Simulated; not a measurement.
# The stack of 1T-TaS2 under blue phosphorene, shifted by a third of the diagonal between two gates

Aim: screening and gap of the neutral stack of 1T-TaS2 under blue phosphorene, shifted by a third of the diagonal between oppositely charged gates.

Calculated with an electronic-structure code; plane-wave DFT, PBE-D3(BJ), built-in PAW, in the first sound run; inputs show where later runs differ.

## 1. Starting point

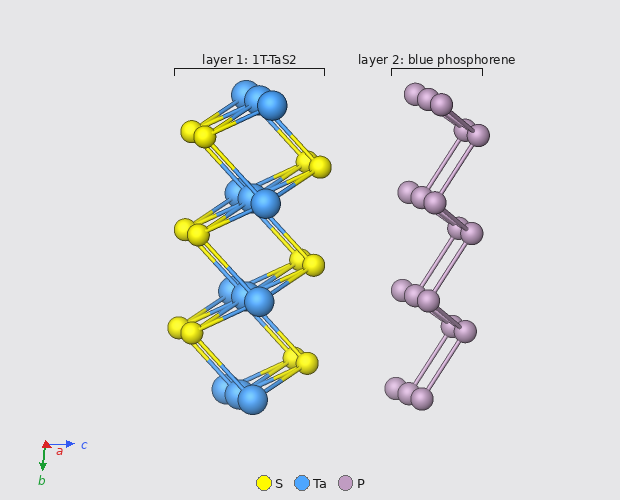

The cell as given, from the side, with the c axis across the page (sulfur yellow, tantalum blue, phosphorus pink). 2×3×1 cells are drawn. Bonds to atoms that aren't drawn are left out. Some periodic images of atoms are drawn too.

The cell holds 5 atoms: 2 S, 1 Ta and 2 P. Its edges and angles: a = 3.310 Å, b = 3.310 Å, c = 46.628 Å, α = 90.0°, β = 90.0°, γ = 120.0°. Regions: layer 1: 1T-TaS2, 3 atoms (2 S and 1 Ta); layer 2: blue phosphorene, 2 atoms (2 P). Vacuum lies along c.

## 2. Relaxing the slab

The starting cell is a guess, so the in-plane lattice and the atoms are relaxed first, with the slab cut off from its images along the normal.

The input, input.yaml:

```yaml
crystal:
  lattice:
    - [3.31, 0.0, 0.0]
    - [-1.655, 2.8665440865, 0.0]
    - [0.0, 0.0, 46.6279602428]
  atoms:
    - { symbol: S, position: [0.6666666667, 0.3333333333, 0.4160593751] }
    - { symbol: Ta, position: [0.0, 0.0, 0.4534613998], spin: 1.0 }
    - { symbol: S, position: [0.3333333333, 0.6666666667, 0.4908634246] }
    - { symbol: P, position: [0.0, 0.0, 0.5573471391] }
    - { symbol: P, position: [0.6666666667, 0.3333333333, 0.5839406249] }
  periodic: [true, true, false]
magnetization:
  spin_polarized: true
kpoints:
  mp_grid: { grid: [12, 12, 1] }
hamiltonian:
  xc: pbe
  dispersion: d3bj
scf:
  occupations: { method: fermi_dirac, width: 0.05 }
  convergence: { dr2_threshold: 1.0e-09 }
relax:
  f_tol: 0.004
  max_steps: 90
  cell: {}
output:
  write_potential: true
  write_density: true
  volumetric_format: npy
```

Command:

```bash
$ dft run input.yaml --threads 8 --pin off --max-ram 12288MiB --backend cpu --events-out ev --progress --plain --runs-dir out
```

Numbers of over 12 decimals in the logs are rounded to 6 here.

What it wrote:

```text
Warning: relax.cell: scf.convergence.dr2_threshold = 1e-9 eV is looser than the 1.57313752467e-10 eV advised for a relaxation that steers and ends on the stress (1e-10 eV for each atom of the cell: 5, times the square of relax.cell.stress_2d_tol = 0.05 N/m over 17.8 Å (the atoms' height at the walk's start and 5 Å past either face), 2.805e-2 GPa, over a crystal's default 0.05). What an SCF threshold leaves in a stress goes as its square root, and in the free energy as the threshold itself, and one threshold admits the most on a small cell: [figures from the program's tests cut] Set scf.convergence.dr2_threshold to 1.57313752467e-10 eV or tighter. [rest of the remark cut]
Engine: dft, x86_64-unknown-linux-gnu
Pseudopotentials: kind: paw
Pseudopotential: S, paw, valence charge 6, recommended cutoff 420 eV (normal), S.paw
Pseudopotential: Ta, paw, valence charge 13, recommended cutoff 420 eV (normal), Ta.paw
Pseudopotential: P, paw, valence charge 5, recommended cutoff 420 eV (normal), P.paw
Functional definition: PBE
  parameter kappa = 0.804
  parameter beta = 0.066725
  exchange = pbe_x(kappa = kappa, mu = beta*pi^2/3)
  correlation = pbe_c(beta = beta)
Crystal: 5 atoms, lattice volume = 442.418 Å³
Basis set: ecut = 420 eV, 8771 PW (Γ), exchange–correlation on 48×48×640 points (8 copies of the dense FFT grid, shifted against one another)
Bands: 23, of which v1, the nominal top of the filled ones, is band 18 counted from 1 (17 counted from 0)
Symmetry: 6 space group operations
Space group: P3m1 (ITA 156), of the structure as read, at distance tolerance 7.6e-5 Å
Magnetic group: BNS 156.49 (UNI 1279), of the structure as read, at distance tolerance 7.6e-5 Å
k-points: 19 of 144 (time reversal used)
Non-local potential: S, projectors of the file, l = 0: 2, l = 1: 2, l = 2: 2
Non-local potential: Ta, projectors of the file, l = 0: 3, l = 1: 2, l = 2: 2, l = 3: 1
Non-local potential: P, projectors of the file, l = 0: 2, l = 1: 2, l = 2: 2
PAW form: soft (Blöchl's): semilocal exchange-correlation on the pseudo side does not see the compensation charge
PAW one-centre angular grid: S, 110 points (default); XC on 64 Gauss nodes
PAW one-centre angular grid: Ta, 590 points (default); XC on 64 Gauss nodes
PAW one-centre angular grid: P, 110 points (default); XC on 64 Gauss nodes
Starting moments: Σ|m| = 1 μB on 1 of 5 sites
Initial wavefunctions: pseudopotential atomic-orbital guess
Functional: x = pbe(κ = 0.804, μ = 0.219515), c = pbe(β = 0.066725)
SCF iter   1: F=—  HF=-13252.350966 eV  |F-HF|=—  |Δ(HF+E_count)|=         —  Δρ=1.17e-2 (↑1.17e-2 ↓9.59e-3)  dr2=2.54e0  dr2_m=4.91e-2  M=0.395 μB ∫|m|=0.560 μB  β_m=0.30  ethr=3.10e-3  ⟨swp⟩=15.3  Hψ=7534  notcnv=0
Mixer restart at iter 1: flushing history
preconditioner: auto → LDOS  [metal: Δε(μ)=0.021 eV  Ē_g=8.353 eV  σ=0.050 eV  W_gap=0.10  n_scr=26 (ndim 8)  ℏωp=9.2 eV  f_vac=0.740  D(μ)=1.38/eV (n_scr^D=10)]
spin=Collinear: LDOS preconditioning applied to the charge; magnetization (m = ρ↑ − ρ↓) channel mixes plain (no charge-response kernel on spin).
SCF iter   2: F=—  HF=-13251.921672 eV  |F-HF|=—  |Δ(HF+E_count)|=   4.29e-1  Δρ=7.83e-3 (↑7.83e-3 ↓6.20e-3)  dr2=9.23e-1  dr2_m=2.86e-2  M=0.353 μB ∫|m|=0.507 μB  β_m=0.52  ethr=3.10e-3  ⟨swp⟩=3.0  Hψ=1716  notcnv=0  defer=20
SCF iter   3: F=—  HF=-13251.788095 eV  |F-HF|=—  |Δ(HF+E_count)|=   1.34e-1  Δρ=1.99e-3 (↑1.99e-3 ↓1.90e-3)  dr2=2.33e-2  dr2_m=5.58e-3  M=0.245 μB ∫|m|=0.358 μB  β_m=0.65  ethr=2.64e-3  ⟨swp⟩=3.8  Hψ=2066  notcnv=0  defer=21
SCF iter   4: F=—  HF=-13251.820396 eV  |F-HF|=—  |Δ(HF+E_count)|=         —  Δρ=1.38e-3 (↑1.38e-3 ↓9.94e-4)  dr2=1.01e-2  dr2_m=5.29e-3  M=0.111 μB ∫|m|=0.172 μB  β_m=0.65  ethr=6.64e-5  ⟨swp⟩=4.0  Hψ=2574  notcnv=0  defer=10
SCF iter   5: F=—  HF=-13251.822537 eV  |F-HF|=—  |Δ(HF+E_count)|=   2.14e-3  Δρ=6.76e-4 (↑6.33e-4 ↓6.76e-4)  dr2=7.87e-3  dr2_m=1.47e-3  M=0.073 μB ∫|m|=0.112 μB  β_m=0.65  ethr=2.90e-5  ⟨swp⟩=3.4  Hψ=1889  notcnv=0  defer=10
SCF iter   6: F=—  HF=-13251.822328 eV  |F-HF|=—  |Δ(HF+E_count)|=   2.10e-4  Δρ=4.76e-4 (↑4.38e-4 ↓4.76e-4)  dr2=2.23e-3  dr2_m=7.83e-4  M=0.056 μB ∫|m|=0.085 μB  β_m=0.71  ethr=2.25e-5  ⟨swp⟩=2.6  Hψ=1512  notcnv=0  defer=10
SCF iter   7: F=—  HF=-13251.822662 eV  |F-HF|=—  |Δ(HF+E_count)|=   3.34e-4  Δρ=3.00e-4 (↑3.00e-4 ↓2.68e-4)  dr2=5.30e-4  dr2_m=3.01e-4  M=0.035 μB ∫|m|=0.051 μB  β_m=0.73  ethr=6.36e-6  ⟨swp⟩=3.2  Hψ=1736  notcnv=0  defer=10
SCF iter   8: F=—  HF=-13251.822880 eV  |F-HF|=—  |Δ(HF+E_count)|=   2.18e-4  Δρ=1.11e-4 (↑1.11e-4 ↓9.78e-5)  dr2=2.92e-5  dr2_m=4.27e-5  M=0.014 μB ∫|m|=0.020 μB  β_m=0.87  ethr=1.52e-6  ⟨swp⟩=2.9  Hψ=1782  notcnv=0  defer=10
SCF iter   9: F=—  HF=-13251.822926 eV  |F-HF|=—  |Δ(HF+E_count)|=   4.62e-5  Δρ=1.48e-5 (↑1.48e-5 ↓1.46e-5)  dr2=8.57e-7  dr2_m=8.04e-7  M=0.002 μB ∫|m|=0.002 μB  β_m=0.87  ethr=8.36e-8  ⟨swp⟩=3.4  Hψ=2175  notcnv=0  defer=10
SCF iter  10: F=—  HF=-13251.822927 eV  |F-HF|=—  |Δ(HF+E_count)|=   9.47e-7  Δρ=3.16e-6 (↑3.16e-6 ↓2.55e-6)  dr2=1.52e-7  dr2_m=2.27e-8  M=-0.000 μB ∫|m|=0.000 μB  β_m=0.81  ethr=2.45e-9  ⟨swp⟩=3.4  Hψ=2131  notcnv=0  defer=10
SCF iter  11: F=—  HF=-13251.822927 eV  |F-HF|=—  |Δ(HF+E_count)|=   5.57e-8  Δρ=9.56e-7 (↑9.56e-7 ↓9.47e-7)  dr2=1.26e-8  dr2_m=2.39e-9  M=0.000 μB ∫|m|=0.000 μB  β_m=0.76  ethr=4.34e-10  ⟨swp⟩=3.2  Hψ=1855  notcnv=0  defer=10
SCF iter  12: F=—  HF=-13251.822927 eV  |F-HF|=—  |Δ(HF+E_count)|=   1.10e-8  Δρ=3.67e-7 (↑3.67e-7 ↓3.06e-7)  dr2=2.21e-10  dr2_m=4.24e-10  M=-0.000 μB ∫|m|=0.000 μB  β_m=0.83  ethr=3.60e-11  ⟨swp⟩=3.2  Hψ=1954  notcnv=0  defer=10
SCF iter  13: F=—  HF=-13251.822927 eV  |F-HF|=—  |Δ(HF+E_count)|=   4.03e-9  Δρ=8.44e-8 (↑7.93e-8 ↓8.44e-8)  dr2=1.35e-10  dr2_m=1.54e-11  M=0.000 μB ∫|m|=0.000 μB  β_m=0.77  ethr=1.00e-12  ⟨swp⟩=4.0  Hψ=2311  notcnv=0  defer=10
SCF iter  14: F=-13251.822927 eV  HF=-13251.822927 eV  |F-HF|=8.91e-11  |Δ(HF+E_count)|=  3.98e-10  Δρ=2.97e-8 (↑2.80e-8 ↓2.97e-8)  dr2=6.45e-12  dr2_m=2.66e-12  M=0.000 μB ∫|m|=0.000 μB  ethr=1.00e-12  ⟨swp⟩=7.9  Hψ=6180  notcnv=0
WARN: the starting moments were not kept: the SCF closed with an absolute magnetisation of 3.2e-6 μB, where they sum to 1 μB in size (1 site). That is at most 0.1 of that sum. Measured as dr2_m measures the in/out step, that magnetisation stands 7.9e-13 eV from none, at or under the dr2_threshold of 1.0e-9 eV: it is no larger than a step whose dr2_m would equal this threshold. The system may hold no moment; this SCF  [...]
SCF 1 converged in 14 iterations: F = -13251.822927 eV  dr2 = 6.45e-12
[...]
relax step   5: F+E_penalty+E_count = -13252.34623562 eV  Δ(F+E_penalty+E_count) = -4.297e-3 eV  max|allowed force component| = 6.773e-2 eV/Å  Δτ_max = 0.0675 Å  P = -0.029 N/m  Ω = 440.848 Å³  energy of the carried Pulay correction = +4.635e-5 eV  fix = [c, alpha, beta]  reactions: c -0.000 N/m  (12 SCF iters, accepted)
[...]
relax step   6: F+E_penalty+E_count = -13252.34659256 eV  Δ(F+E_penalty+E_count) = -3.569e-4 eV  max|allowed force component| = 3.945e-2 eV/Å  Δτ_max = 0.0322 Å  P = +0.072 N/m  Ω = 440.233 Å³  energy of the carried Pulay correction = +6.453e-5 eV  fix = [c, alpha, beta]  reactions: c +0.000 N/m  (9 SCF iters, accepted)
[...]
relax step   7: F+E_penalty+E_count = -13252.34668545 eV  Δ(F+E_penalty+E_count) = -9.289e-5 eV  max|allowed force component| = 9.639e-3 eV/Å  Δτ_max = 0.0074 Å  P = +0.000 N/m  Ω = 440.600 Å³  energy of the carried Pulay correction = +5.366e-5 eV  fix = [c, alpha, beta]  reactions: c +0.000 N/m  (8 SCF iters, accepted)
[...]
relax step   8: F+E_penalty+E_count = -13252.34669212 eV  Δ(F+E_penalty+E_count) = -6.670e-6 eV  max|allowed force component| = 3.009e-4 eV/Å  Δτ_max = 0.0024 Å  P = +0.002 N/m  Ω = 440.565 Å³  energy of the carried Pulay correction = +5.469e-5 eV  fix = [c, alpha, beta]  reactions: c +0.000 N/m  (7 SCF iters, accepted)
Initial wavefunctions: pseudopotential atomic-orbital guess (no wavefunctions were taken with the density)
iter 1 solved again at ethr=1.20e-7 eV; its pass at ethr=3.10e-3 eV (dr2=4.21e-5 eV) is discarded
SCF iter   1: F=—  HF=-13252.346671 eV  |F-HF|=—  |Δ(HF+E_count)|=         —  Δρ=1.00e-6 (↑1.00e-6 ↓1.00e-6)  dr2=3.35e-9  dr2_m=1.87e-12  M=0.000 μB ∫|m|=0.000 μB  β_m=0.65  ethr=1.20e-7  ⟨swp⟩=6.6  Hψ=12748  notcnv=0
eigensolver tolerance schedule: the retry pair's looser diagonalisation over-reported the residual by 12549.04 of it (diagonalisation noise at 0.95 of the residual, at the tolerance the schedule requests for it); recorded, not acted on — ethr = c·dr2/N_el stays at c = 1.0e-1
spin=Collinear: LDOS preconditioning applied to the charge; magnetization (m = ρ↑ − ρ↓) channel mixes plain (no charge-response kernel on spin).
SCF iter   2: F=—  HF=-13252.346633 eV  |F-HF|=—  |Δ(HF+E_count)|=   3.80e-5  Δρ=4.10e-7 (↑4.10e-7 ↓4.09e-7)  dr2=1.69e-9  dr2_m=4.07e-13  M=0.000 μB ∫|m|=0.000 μB  β_m=0.47  ethr=9.59e-12  ⟨swp⟩=6.2  Hψ=3777  notcnv=0
SCF iter   3: F=—  HF=-13252.346633 eV  |F-HF|=—  |Δ(HF+E_count)|=   1.62e-9  Δρ=2.69e-7 (↑2.69e-7 ↓2.68e-7)  dr2=2.86e-10  dr2_m=2.26e-13  M=0.000 μB ∫|m|=0.000 μB  β_m=0.69  ethr=4.84e-12  ⟨swp⟩=2.9  Hψ=1452  notcnv=0
SCF iter   4: F=-13252.346633 eV  HF=-13252.346633 eV  |F-HF|=5.49e-10  |Δ(HF+E_count)|=  6.68e-10  Δρ=3.03e-8 (↑2.93e-8 ↓3.03e-8)  dr2=2.74e-11  dr2_m=1.11e-14  M=0.000 μB ∫|m|=0.000 μB  ethr=1.00e-12  ⟨swp⟩=12.3  Hψ=7891  notcnv=0
the starting moments were not kept: the SCF closed with an absolute magnetisation of 3.0e-7 μB, where they sum to 1 μB in size (1 site). That is at most 0.1 of that sum. Measured as dr2_m measures the in/out step, that magnetisation stands 9.5e-15 eV from none, at or under the dr2_threshold of 1.0e-9 eV: it is no larger than a step whose dr2_m would equal this threshold.
SCF 9 converged in 4 iterations: F = -13252.346633 eV  dr2 = 2.74e-11
relax step   9: F+E_penalty+E_count = -13252.34663322 eV  Δ(F+E_penalty+E_count) = +5.889e-5 eV  max|allowed force component| = 2.869e-4 eV/Å  Δτ_max = 0.0000 Å  P = +0.003 N/m  Ω = 440.565 Å³  fix = [c, alpha, beta]  reactions: c +0.000 N/m  stress off target by 2.95e-3 N/m on what of the cell is left free  SCF on the basis re-selected at this cell (its energy is not comparable with the rows above)  (4 SCF iters)
basis re-selected at this cell: Δ(F+E_penalty+E_count) = +5.889e-5 eV, ΔP = +0.001 N/m vs the last step (what re-selecting the basis moved, of the pressure what is left beyond the Pulay correction that the steps carried, after the strain that the cell walked since its last selection, with what the two solves' SCF thresholds leave and, on support functions, any second-order correction that the steps lacked; it is no m [...]
WARN: The output density's exchange-correlation potential varies sharply where the density is thin. Do not read a vacuum level from v_tot or v_xc, or from such a field of the output density. On a cell that repeats whose density bears no net charge and no dipole along the vacuum's axis use v_es (v_loc + v_h of the components); under efield.dipole_correction with no amplitude use v_es + v_field, which holds any externa [...]
SCF converged after 4 iterations
Magnetization: 0.0000 μB (17.5000 up, 17.5000 down)
Absolute magnetization: 0.0000 μB (∫|ρ↑−ρ↓|, with the PAW one-centre terms)
Spin contamination: 0.0000 ħ² per cell (⟨S²⟩ above its minimum at these occupations)
Per-site moments (μB) at R_I (Å): [(-2.3547680256155526e-8, 1.018102), (1.1490351381853398e-7, 1.015080), (1.582398475845307e-8, 1.015080), (-3.996395428099647e-9, 0.935653), (3.752610515412237e-9, 0.935653)]
Free energy (F): -13252.346633 eV
Harris-Foulkes:  -13252.346633 eV  (|F-HF|=5.49e-10)
Internal energy: -13252.331082 eV  (E = F + TS)
E sigma→0 (E₀):  -13252.338858 eV
Entropy (-TS):   -0.015551 eV (-3.110 meV/atom)
Fermi energy:    -5.072229 eV
--- Per-component energies (eV) ---
  E_band       = -691.880537
  E_kinetic    = 719.937897
  E_local      = -104714.040954  (includes V_loc(G=0)·N_el)
  E_nonlocal   = 139.270915
  E_hartree    = 51900.722494
  E_xc         = -535.582707
  E_vxc        = -500.328138  (∫ρ·V_xc dr)
  E_paw        = -10735.971878  (= ΣΔE_a)
  E_vpaw       = -138.166097  (= ΣTr[D̂ρ^β])
  E_aug_tail   = 0.000162  (compensation charges beyond the density's cutoff)
  E_ewald      = 49974.946243
  E_disp       = -1.613253  (pairwise vdW)
  E_smearing   = -0.015551  (= −TS)
  E_closure    = -0.000000  (closes the sum)
  Σ components = -13252.346633   (vs F -13252.346633, Δ=0.00e0)
--- Forces (eV/Å), atoms counted from 1 ---
  atom   1  S     -0.00000000     0.00000000     0.00009703
  atom   2  Ta     0.00000000    -0.00000000     0.00019425
  atom   3  S      0.00000000    -0.00000000    -0.00028685
  atom   4  P     -0.00000000     0.00000000    -0.00023138
  atom   5  P      0.00000000    -0.00000000     0.00022737
  max |Σ_I F_I| component: 4.18e-7 eV/Å
--- 2D stress c σ (N/m, compression-positive) ---
        0.002945      -0.000000       0.000000
       -0.000000       0.002945       0.000000
        0.000000       0.000000       0.000000
  P = ½ c Tr σ = 0.0029 N/m
--- Band table (eV; the first three rows and the last of 38) ---
  k-point 0 ↑: bands = [... 14 lower, -6.0771, -5.6666, -5.6666, -4.8395, -4.8395, -4.5378, -2.6543, -2.4480, ... 1 higher]
  k-point 1 ↑: bands = [... 14 lower, -6.5160, -6.0932, -6.0228, -4.8162, -4.3912, -4.2061, -2.7559, -2.1407, ... 1 higher]
  k-point 2 ↑: bands = [... 14 lower, -7.2529, -6.6325, -5.9722, -5.1397, -3.7934, -3.7880, -3.3073, -1.6513, ... 1 higher]
  k-point 18 ↓: bands = [... 14 lower, -8.6786, -7.9445, -7.7373, -4.0930, -3.5420, -3.3809, -3.2422, -1.2900, ... 1 higher]
  the weakly bound empty levels are not read free of the cell's end (no_gap_told)
--- Relaxed structure (8 steps of the walk, 7 accepted, 1 SCFs on fresh bases) ---
  F+E_penalty+E_count = -13252.34663322 eV   max|allowed force component| = 2.869e-4 eV/Å   (the final SCF, on the basis selected at the relaxed cell)
  cell:  # Å, volume = 440.5655 Å³
    - [3.303062, 0.0, 0]
    - [-1.651531, 2.860536, 0]
    - [0, 0, 46.6279602428]
  atoms:
    - { symbol: S, position: [0.666667, 0.333333, 0.424027] }
    - { symbol: Ta, position: [-2.1512042858111604e-17, -1.4802973661453253e-17, 0.457629] }
    - { symbol: S, position: [0.333333, 0.666667, 0.490983] }
    - { symbol: P, position: [-2.6812609260740163e-17, -1.4802973661453342e-17, 0.551347] }
    - { symbol: P, position: [0.666667, 0.333333, 0.577685] }
```

Run time: 50 s. Hardware: 8 threads of Intel Xeon 6975P-C (Granite Rapids), shared host; peak memory 1.3 GiB; 6 min of CPU time.

Step by step:

```
step  energy less that of the first step (eV)  largest force component (eV/Å)  volume (Å³)
   1                                   0.0000                          2.4462       442.42
   2                                  -0.4871                          0.1662       439.98
   3                                  -0.5190                          0.0687       440.83
   4                                  -0.5129                          0.1646       440.26
   5                                  -0.5233                          0.0677       440.85
   6                                  -0.5237                          0.0394       440.23
   7                                  -0.5238                          0.0096       440.60
   8                                  -0.5238                          0.0003       440.57
  9*                                  -0.5237                          0.0003       440.57
```

Relaxation steps marked * repeat the geometry before them on a plane-wave basis chosen anew for their cell, so energy and pressure can jump there. Relaxation step 4 was tried and not accepted.

The run keeps the 6 symmetry operations that it works with, so distortions that break them were not tested.

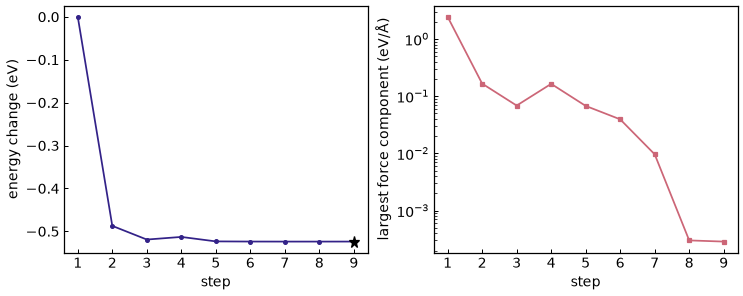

Energy and largest force along the relaxation. Stars mark steps on a basis chosen anew.

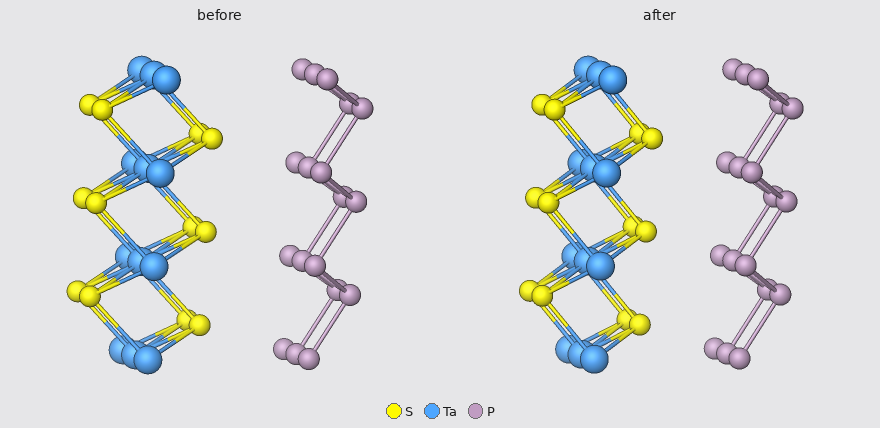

The structure before and after the relaxation, drawn at the same scale. Bonds to atoms that aren't drawn are left out.

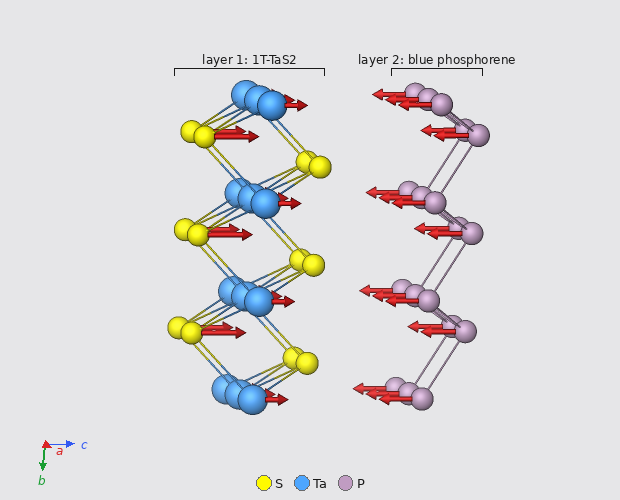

Displacements in the relaxation, exaggerated, measured against the changing cell; the longest in the cell stands for 0.37 Å. Bonds to atoms that aren't drawn are left out. 2×3×1 cells are drawn. Some periodic images of atoms are drawn too.

```
cell as run  before  after  change
      a (Å)   3.310  3.303  -0.2 %
      b (Å)   3.310  3.303  -0.2 %
```

The atoms that moved most (Å, along periodic axes as changes of fractional coordinates times the final cell, across vacuum about the mean position):

```
atom     dx     dy      dz  length
  S1  0.000  0.000   0.371   0.371
  P5  0.000  0.000  -0.292   0.292
  P4  0.000  0.000  -0.280   0.280
 Ta2  0.000  0.000   0.194   0.194
  S3  0.000  0.000   0.006   0.006
```

Final coordinates:

```xyz
5
Lattice="3.3031 0.0000 0.0000 -1.6515 2.8605 0.0000 0.0000 0.0000 46.6280" Properties=species:S:1:pos:R:3
S     1.6515    0.9535   19.7715
Ta    0.0000    0.0000   21.3383
S     0.0000    1.9070   22.8936
P     0.0000    0.0000   25.7082
P     1.6515    0.9535   26.9363
```

This step gave:

```yaml
energy_at_zero_smearing: -13252.3389 eV
```

The lattice constant a goes from 3.310 to 3.303 Å.

(Part 1 of 3 ends here.)

[Logs are printed without paths, hosts, clocks, repeated set-up lines and the standing remarks that a program may print on its own settings, such as how far it seeks lower states.]

[Hosts, paths, dates, database ids (printed as entryN), source tags and the programs' standing remarks are cut or masked in the printed files.]

[Maps of the electrostatic potential energy from the program leave out the sawtooth potential of an applied field or a dipole correction, so their vacuum need not be flat; planar profiles and work functions include it.]
